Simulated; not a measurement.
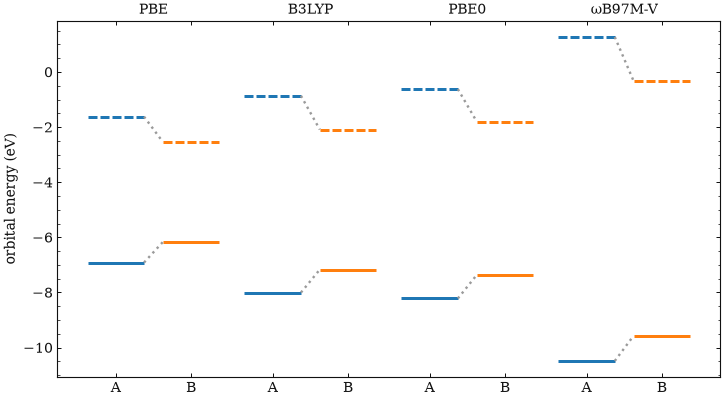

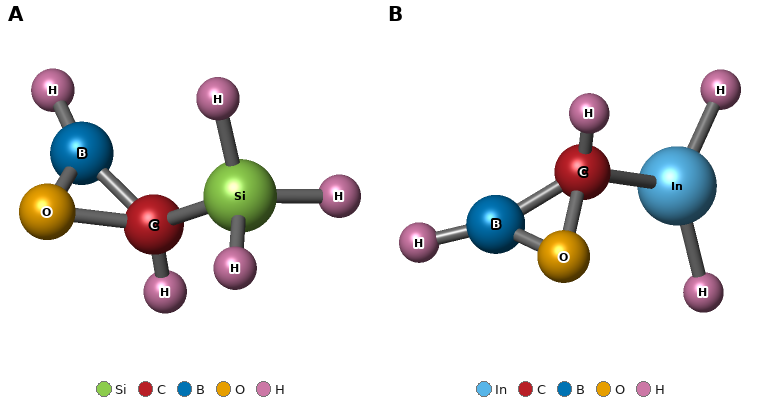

One change: A, CH₅BOSi (SMILES [SiH3][C@@H]1BO1), becomes B, CH₄BInO (SMILES [InH2][C@H]1BO1). SiH₃ on C is replaced by InH₂. HOMO (solid) and LUMO (dashed) computed in def2-TZVPP at PBE0-D4/def2-TZVP geometries, both minima by their frequencies, gas phase. Empty levels above zero depend strongly on the basis.

### What does the change do to HOMO and LUMO?

PBE: the HOMO rises by 0.75 eV, the LUMO falls by 0.92 eV, and the separation goes from 5.29 to 3.63 eV. B3LYP: the HOMO rises by 0.83 eV, the LUMO falls by 1.23 eV, and the separation goes from 7.14 to 5.08 eV. PBE0: the HOMO rises by 0.85 eV, the LUMO falls by 1.18 eV, and the separation goes from 7.60 to 5.57 eV. ωB97M-V: the HOMO rises by 0.92 eV, the LUMO falls by 1.60 eV, and the separation goes from 11.76 to 9.24 eV.

### Do the functionals agree on the effect?

They agree on the direction for both levels; the HOMO shift lies between 0.75 and 0.92 eV and the LUMO shift between −1.60 and −0.92 eV, while the separations themselves differ by up to 6.5 eV between functionals.

Note: core potentials past krypton; spin-orbit coupling is left out, and with In it can shift these values.
